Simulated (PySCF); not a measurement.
C₂H₃BF₂O: NMR shielding calculation

- system: C₂H₃BF₂O, SMILES O=CCB(F)F
- method: GIAO PBE0/pcSseg-1 NMR shielding, non-relativistic, gas phase (PySCF 2.14.0)

The geometry comes from this level: GFN2-xTB, MD frame at 425 fs, 400 K. It belongs to a series of runs on one base structure; here: MD frame at 425 fs, 400 K. Figures and captions count atoms from 1; the log counts them from 0 in places.

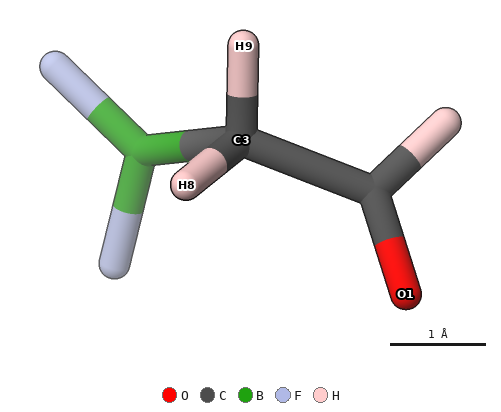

The input geometry (stick view, seen at a tilt; atoms are numbered from 1 in the order of the input). Bond lengths as drawn: B–C 1.62 Å, B–F 1.29 to 1.32 Å, C–C 1.49 Å, C–H 1.04 to 1.09 Å and C–O 1.17 Å.

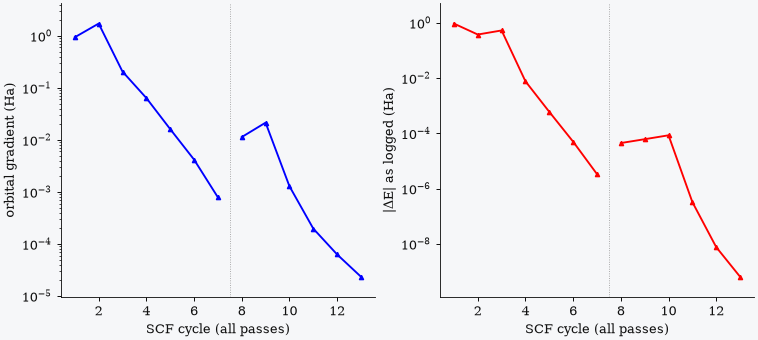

Convergence of the self-consistent field: orbital gradient and size of the energy change against the SCF cycle. The dotted line marks the change from a coarse to the final integration grid. The first 7 cycles use a coarse grid, the final grid takes over at cycle 8, and the field converges after 13 cycles in all.

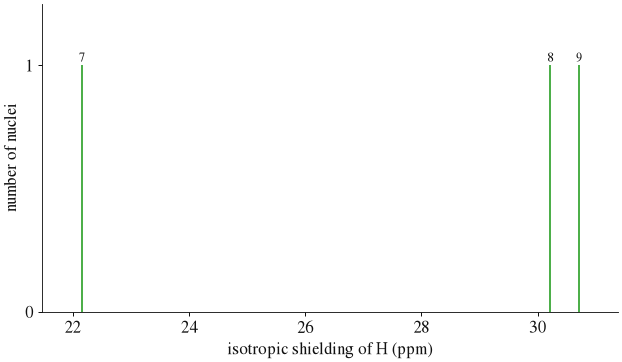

Isotropic shieldings of the hydrogen nuclei in this fixed geometry, labelled by atom number; shielding grows to the right, so chemical shift grows to the left. The least shielded is H7 (22.2 ppm), the most shielded H9 (30.7 ppm).

The input and output of the run follow.

## The input
```
{"job": {"kind": "nmr", "xc": "PBE0", "basis": "pcSseg-1", "pop": false}, "charge": 0, "multiplicity": 1}
O     -1.979400     0.121500    -0.317000
C     -1.221400    -0.715200    -0.623700
C      0.031600    -1.094000     0.091000
B      1.467600    -0.404400    -0.181100
F      1.591300     0.900000    -0.064800
F      2.588800    -1.037800    -0.048000
H     -1.451000    -1.328300    -1.495500
H     -0.048300    -0.916600     1.147700
H      0.168200    -2.122100     0.036300
```

The first line tells a small driver script what to run in PySCF; the rest is the geometry in Å.

Command:
```bash
OMP_NUM_THREADS=1 python <driver script> task.json out
```

## What the program printed
```
coarse grid: 8376 points
cycle   1  E = -377.2357832458  dE =  9.413e-01  |g| = 9.413e-01  |ddm| = 2.646e+00
cycle   2  E = -376.8579284391  dE =  3.779e-01  |g| = 1.724e+00  |ddm| = 2.160e+00
cycle   3  E = -377.3882424304  dE = -5.303e-01  |g| = 2.058e-01  |ddm| = 1.685e+00
cycle   4  E = -377.3958895480  dE = -7.647e-03  |g| = 6.393e-02  |ddm| = 1.573e-01
cycle   5  E = -377.3964892200  dE = -5.997e-04  |g| = 1.616e-02  |ddm| = 4.176e-02
cycle   6  E = -377.3965390658  dE = -4.985e-05  |g| = 4.193e-03  |ddm| = 1.186e-02
cycle   7  E = -377.3965424187  dE = -3.353e-06  |g| = 7.897e-04  |ddm| = 3.645e-03
final grid: 84160 points
cycle   8  E = -377.4515815412  dE = -4.458e-05  |g| = 1.135e-02  |ddm| = 1.828e-02
cycle   9  E = -377.4515201207  dE =  6.142e-05  |g| = 2.150e-02  |ddm| = 2.058e-02
cycle  10  E = -377.4516051285  dE = -8.501e-05  |g| = 1.291e-03  |ddm| = 1.455e-02
cycle  11  E = -377.4516054534  dE = -3.250e-07  |g| = 1.978e-04  |ddm| = 1.043e-03
cycle  12  E = -377.4516054610  dE = -7.608e-09  |g| = 6.299e-05  |ddm| = 1.636e-04
cycle  13  E = -377.4516054617  dE = -6.451e-10  |g| = 2.349e-05  |ddm| = 5.026e-05
converged SCF energy = -377.4516054617

GIAO shielding tensors (ppm)
atom      isotropic    diamagn.    paramagn.     s11        s22        s33       span
  0 O     -359.612     400.922    -760.534   -996.854   -442.421    360.437   1357.291
  1 C       -1.528     243.756    -245.283    -93.535    -12.791    101.743    195.278
  2 C      156.253     258.198    -101.945    122.888    153.140    192.732     69.844
  3 B       75.838     193.203    -117.365     59.239     82.724     85.551     26.311
  4 F      224.593     470.481    -245.888     35.010    278.287    360.481    325.471
  5 F      234.194     465.366    -231.172     66.842    283.263    352.477    285.635
  6 H       22.154      27.595      -5.441     19.444     21.523     25.494      6.050
  7 H       30.215      32.602      -2.387     27.754     28.621     34.272      6.518
  8 H       30.705      31.853      -1.148     28.570     29.650     33.896      5.325
```

## Summary

| quantity | value |
| --- | --- |
| outcome | converged |
| total energy | −377.451605 hartree |
| HOMO | −7.71 eV |
| LUMO | −0.76 eV |
| dipole moment | 2.63 D |
| isotropic shielding, O | −359.6 ppm |
| isotropic shielding, C | −1.5 to 156.3 ppm |
| isotropic shielding, B | 75.8 ppm |
| isotropic shielding, F | 224.6 to 234.2 ppm |
| isotropic shielding, H | 22.2 to 30.7 ppm |
| hardware | 1 CPU thread, shared host |
| wall time | 18 s |
| peak memory | 0.53 GiB |

Hardware: one thread of Intel Xeon at 2.5 GHz. The machine was shared with other jobs.
